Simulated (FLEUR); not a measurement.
# Anisotropy of 3 ML Ni on Cu(001), 3 substrate layers with FLEUR, part 2 of 2

One state of 3 ML Ni on Cu(001), 3 substrate layers is converged without symmetry. Force theorems then give its anisotropy.

FLEUR MaX-R8.1; PBE; all-electron FLAPW film, Dirac cores, scalar-relativistic bands.

So far. Step 2 (Reference state): After 70 cycles the largest moment stands at 0.799 μB.

## Step 5: Spin–orbit coupling, moments along z

Level of this step: PBE; all-electron FLAPW film, Dirac cores, scalar-relativistic bands with spin-orbit coupling (FLEUR).

Spin–orbit coupling ties the spins to the lattice and lets orbital moments form.

A new self-consistent run of the start ferro +++, with the moments along z. The k list default-1 (kpts.xml, not shown) is a Γ-centred 25×25×1 mesh.

Contents of inp.xml:

```
<?xml version="1.0" encoding="UTF-8" standalone="no"?>
<fleurInput fleurInputVersion="0.39">
   <comment>
      CuNi
   </comment>
   <calculationSetup>
      <cutoffs Kmax="3.66" Gmax="11.0" GmaxXC="11.0" numbands="207"/>
      <scfLoop itmax="150" minDistance="0.00002" maxIterBroyd="15" imix="Anderson" alpha="0.03" precondParam="0.0" spinf="2.0" sdNocoIR="T"/>
      <coreElectrons ctail="T" frcor="F" kcrel="0" coretail_lmax="0"/>
      <xcFunctional name="pbe" relativisticCorrections="F"/>
      <magnetism jspins="2"/>
      <soc l_soc="T" theta="0.0" phi="0.0" spav="F"/>
      <expertModes spex="0" secvar="F"/>
      <geometryOptimization l_f="F" forcealpha="1.0" forcemix="BFGS" epsdisp="0.00001" epsforce="0.00001"/>
      <ldaU l_linMix="F" mixParam="0.05" spinf="1.0"/>
   </calculationSetup>
   <cell>
      <bzIntegration valenceElectrons="87.0" mode="hist" fermiSmearingEnergy="0.00183747">
         <kPointListSelection listName="default-1"/>
         <xi:include xmlns:xi="http://www.w3.org/2001/XInclude" href="kpts.xml"> </xi:include>
      </bzIntegration>
      <xi:include xmlns:xi="http://www.w3.org/2001/XInclude" href="sym.xml"> </xi:include>
      <filmLattice scale="1.0" dVac="22.01" dTilda="24.51">
         <bravaisMatrixFilm>
            <row-1>    4.8305179197025199     0.0000000000000000</row-1>
            <row-2>    0.0000000000000000     4.8305179197025199</row-2>
         </bravaisMatrixFilm>
         <vacuumEnergyParameters vacuum="1" spinUp="-.25" spinDown="-.25"/>
         <vacuumEnergyParameters vacuum="2" spinUp="-.25" spinDown="-.25"/>
      </filmLattice>
   </cell>
   <atomSpecies>
      <species name="Copper (Cu)" element="Cu" atomicNumber="29">
         <mtSphere radius="2.29" gridPoints="757" logIncrement="0.016"/>
         <atomicCutoffs lmax="8" lnonsphr="6"/>
         <electronConfig flipSpins="F">
            <coreConfig>(1s1/2) (2s1/2) (2p1/2) (2p3/2) (3s1/2) (3p1/2) (3p3/2)</coreConfig>
            <valenceConfig>(4s1/2) (3d3/2) (3d5/2)</valenceConfig>
            <stateOccupation state="(4s1/2)" spinUp="0.500000" spinDown="0.500000"/>
         </electronConfig>
         <energyParameters s="4" p="4" d="3" f="4"/>
      </species>
      <species name="Nickel (Ni1.001" element="Ni" atomicNumber="28">
         <mtSphere radius="2.24" gridPoints="741" logIncrement="0.016"/>
         <atomicCutoffs lmax="8" lnonsphr="6"/>
         <electronConfig flipSpins="F">
            <coreConfig>(1s1/2) (2s1/2) (2p1/2) (2p3/2)</coreConfig>
            <valenceConfig>(3s1/2) (3p1/2) (3p3/2) (4s1/2) (3d3/2) (3d5/2)</valenceConfig>
            <stateOccupation state="(3d3/2)" spinUp="1.6" spinDown="1.6"/>
            <stateOccupation state="(3d5/2)" spinUp="2.9005" spinDown="1.8995"/>
         </electronConfig>
         <energyParameters s="4" p="4" d="3" f="4"/>
         <lo type="SCLO" l="0" n="3" eDeriv="0"/>
         <lo type="SCLO" l="1" n="3" eDeriv="0"/>
      </species>
   </atomSpecies>
   <atomGroups>
      <atomGroup species="Copper (Cu)">
         <filmPos label="                   1">.0000000000 .0000000000 -8.3153811577</filmPos>
         <force calculate="T" relaxXYZ="TTT"/>
      </atomGroup>
      <atomGroup species="Copper (Cu)">
         <filmPos label="                   2">1.000/2.000 1.000/2.000 -4.8996682940</filmPos>
         <force calculate="T" relaxXYZ="TTT"/>
      </atomGroup>
      <atomGroup species="Copper (Cu)">
         <filmPos label="                   3">.0000000000 .0000000000 -1.4839985172</filmPos>
         <force calculate="T" relaxXYZ="TTT"/>
      </atomGroup>
      <atomGroup species="Nickel (Ni1.001">
         <filmPos label="                   4">1.000/2.000 1.000/2.000 1.8426537538</filmPos>
         <force calculate="T" relaxXYZ="TTT"/>
      </atomGroup>
      <atomGroup species="Nickel (Ni1.001">
         <filmPos label="                   5">.0000000000 .0000000000 5.0789959123</filmPos>
         <force calculate="T" relaxXYZ="TTT"/>
      </atomGroup>
      <atomGroup species="Nickel (Ni1.001">
         <filmPos label="                   6">1.000/2.000 1.000/2.000 8.3153811577</filmPos>
         <force calculate="T" relaxXYZ="TTT"/>
      </atomGroup>
   </atomGroups>
   <output dos="F" band="F" slice="F">
      <bandDOS minEnergy="-.5*Htr" maxEnergy="0.5*Htr" sigma="0.015" storeEVData="T"/>
      <plotting iplot="0" polar="F">
         <plot TwoD="T" vec1="  1.0  0.0  0.0" vec2="  0.0  1.0  0.0" vec3="  0.0  0.0  1.0" zero="  0.0  0.0 -0.5" file="plot"/>
      </plotting>
      <moessbauerParams electricFieldGradient="F" isomerShift="F" coreHyperfine="F" valenceHyperfine="F"/>
   </output>
</fleurInput>
```

Contents of crystal.txt:

```
CuNi
&input film=T cartesian=F /
2.55620000000  0.00000000000  0.00000000000
0.00000000000  2.55620000000  0.00000000000
0.00000000000  0.00000000000  1.00000000000
1.8897261246
1.0 1.0 1.0

6
29 0.00000000000  0.00000000000  -8.31538115768
29 0.50000000000  0.50000000000  -4.89966829400
29 0.00000000000  0.00000000000  -1.48399851720
28 0.50000000000  0.50000000000  1.84265375375 : 1.001
28 0.00000000000  0.00000000000  5.07899591227 : 1.001
28 0.50000000000  0.50000000000  8.31538115768 : 1.001

&soc 0.0000000 0.0000000 /
&kpt div1=25 div2=25 div3=1 gamma=T /
```

Run with:

```
> OMP_NUM_THREADS=1 inpgen -f crystal.txt > inpgen.log  # inp.xml is then edited as shown
> OMP_NUM_THREADS=1 mpirun -n 4 fleur_MPI > fleur.log
```

The program printed:

```text
[banner, memory and clock lines left out]
Welcome to FLEUR        (www.flapw.de)
      MaX-Release 8.1          (www.max-centre.eu)

 ========== k-point set info ==========
 Selected k-point list: default-1
 k-point list type: mesh
 0 x 0 x 0
 Number of k points: 160

 [... set-up left out ...]
 Iteration:     1   Distance:     109.20996672 me/bohr^3
 Iteration:     2   Distance:     184.06119536 me/bohr^3
 Iteration:     3   Distance:     101.10048769 me/bohr^3
 Iteration:     4   Distance:      66.27069069 me/bohr^3
 Iteration:     5   Distance:      47.26366375 me/bohr^3
 Iteration:     6   Distance:      51.31008048 me/bohr^3
 Iteration:     7   Distance:      48.86871038 me/bohr^3
 Iteration:     8   Distance:      45.41462602 me/bohr^3
 Iteration:     9   Distance:      28.62383992 me/bohr^3
 Iteration:    10   Distance:      42.79420514 me/bohr^3
[... 57 iterations left out ...]
 Iteration:    68   Distance:       0.00010201 me/bohr^3
 Iteration:    69   Distance:       0.00006736 me/bohr^3
 Iteration:    70   Distance:       0.00003448 me/bohr^3
 Iteration:    71   Distance:       0.00003464 me/bohr^3
 Iteration:    72   Distance:       0.00002982 me/bohr^3
 Iteration:    73   Distance:       0.00003861 me/bohr^3
 Iteration:    74   Distance:       0.00002288 me/bohr^3
 Iteration:    75   Distance:       0.00002115 me/bohr^3
 Iteration:    76   Distance:       0.00002087 me/bohr^3
 Iteration:    77   Distance:       0.00001561 me/bohr^3

 ********************************************************************
 Run finished successfully
 Stop message:
   all done
 ********************************************************************

--- out.xml (last complete iteration) ---
<iteration numberForCurrentRun="   77" overallNumber="   77">
         [... left out ...]
         <bandgap value="0.0000000000" units="eV"/>
         <sumValenceSingleParticleEnergies value="-85.7656631255" units="Htr"/>
         <FermiEnergy value="-0.1776014658" units="Htr"/>
         [... left out ...]
         <magneticMomentsInMTSpheres units="muBohr">
            <globalMagMoment atomType="1" vec="0.00000   0.00000  -0.00073"/>
            <globalMagMoment atomType="2" vec="0.00000   0.00000  -0.00389"/>
            <globalMagMoment atomType="3" vec="0.00000   0.00000  -0.00617"/>
            <globalMagMoment atomType="4" vec="0.00000   0.00000   0.48045"/>
            <globalMagMoment atomType="5" vec="0.00000   0.00000   0.66372"/>
            <globalMagMoment atomType="6" vec="0.00000   0.00000   0.76974"/>
         </magneticMomentsInMTSpheres>
         <orbitalMomentsInMTSpheres units="muBohr">
            <globalMagMoment atomType="1" vec="0.00000   0.00000  -0.00005"/>
            <globalMagMoment atomType="2" vec="0.00000   0.00000  -0.00012"/>
            <globalMagMoment atomType="3" vec="0.00000   0.00000   0.00000"/>
            <globalMagMoment atomType="4" vec="0.00000   0.00000   0.03951"/>
            <globalMagMoment atomType="5" vec="0.00000   0.00000   0.06330"/>
            <globalMagMoment atomType="6" vec="0.00000   0.00000   0.07147"/>
         </orbitalMomentsInMTSpheres>
         [... left out ...]
         <totalEnergy value="    -9527.5481136808" units="Htr">
            <sumOfEigenvalues value="    -5537.8397398615">
               <coreElectrons value="-5452.0740767361"/>
               <valenceElectrons value="-85.7656631255"/>
            </sumOfEigenvalues>
         [... left out ...]
            <freeEnergy value="-9527.5498324362"/>
            <extrapolationTo0K value="-9527.5489730585"/>
         </totalEnergy>
         <densityConvergence units="me/bohr^3">
            <chargeDensity spin="1" distance="0.0000044640"/>
            <chargeDensity spin="2" distance="0.0000137792"/>
            <overallChargeDensity distance="0.0000132638"/>
            <spinDensity distance="0.0000156096"/>
         </densityConvergence>
      </iteration>
```

Run time: 69 min. Hardware: 4 MPI ranks of Arm Neoverse V2, shared host; peak memory 1.6 GiB; 4.6 h of CPU time.

Spin moment in the muffin-tin sphere by atom:

```csv
atom,spin moment in the muffin-tin sphere (μB)
Cu1,-0.001
Cu2,-0.004
Cu3,-0.006
Ni4,0.480
Ni5,0.664
Ni6,0.770
```

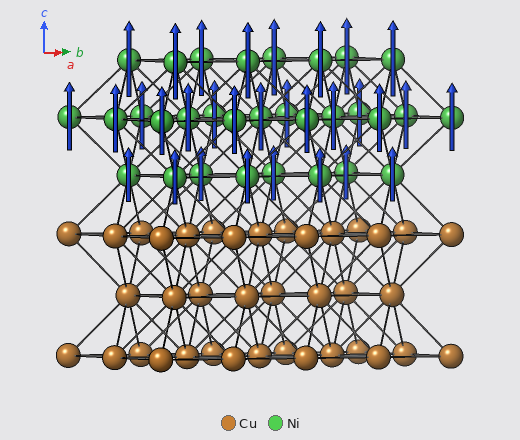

Spin moment in the muffin-tin sphere as arrows, the longest 0.770 μB. Up and down stand for the sign. Arrows give size and sign along the axis of quantisation, drawn up and down the page. 2×4×1 cells are drawn. Some periodic images of atoms are drawn too.

Numbers from this step:

| Quantity | Value |
| --- | --- |
| free energy | -259257.8385 eV |
| program's band gap on this mesh (in a metal only a level spacing) | 0 eV |
| magnetization | 1.796 μB |
| final state | ferromagnetic |
| orbital moment along the spin | 0.07147 μB |

Orbital moment in the sphere, along the spin axis by atom:

```csv
atom,"orbital moment in the sphere, along the spin axis (μB)"
Cu1,-0.0001
Cu2,-0.0001
Cu3,0.0000
Ni4,0.0395
Ni5,0.0633
Ni6,0.0715
```

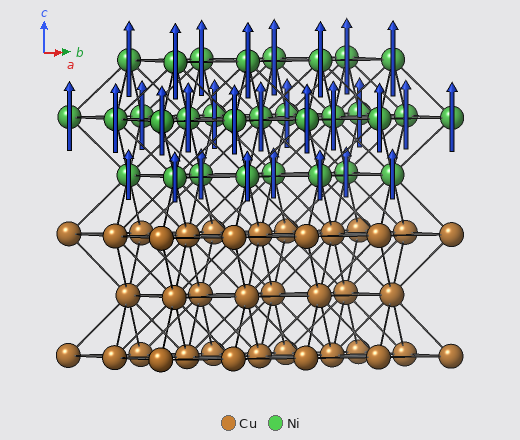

Orbital moment in the sphere, along the spin axis as arrows, the longest 0.0715 μB. Up and down stand for the sign. Arrows give size and sign along the axis of quantisation, drawn up and down the page. 2×4×1 cells are drawn. Some periodic images of atoms are drawn too.

## Step 6: Results

```json
{
 "reference state": "ferromagnetic",
 "largest sphere moment": "0.799 μB",
 "easy direction of those tried": "the plane normal to z",
 "energy along x less z, force theorem": "-0.0889 meV a primitive cell",
 "orbital moment on the atom of largest spin, along its spin (spin–orbit run)": "0.0715 μB"
}
```

In words: By the force theorem the moments prefer the plane normal to z, with no direction in it resolved; shape anisotropy is not in it, and in a film it favours the plane. The difference for the second direction goes from -0.12 meV (mesh 16×16×1, 183 states, 13 min of CPU time) to -0.089 meV (mesh 25×25×1, 183 states, 32 min), so it is not converged. The orbital moment is parallel to the spin, as Hund's third rule has it for a shell over half filled. The state was typed, and no other order was converged beside it, so it need not be the ground state. A substrate of 3 unrelaxed layers is a model; thickness and relaxation can move these numbers.

[Logs and program files are shortened in this print: banners, set-up blocks, solver, clock and traceback lines can be left out without a mark of their own.]

[Logs are printed without paths, hosts, clocks, repeated set-up lines and the standing remarks that a program may print on its own settings, such as how far it seeks lower states.]

[Hosts, paths, dates, database ids (printed as entryN), source tags and the programs' standing remarks are cut or masked in the printed files.]

[Where a cell is said to come from a database of computed structures, the database is the Materials Project.]
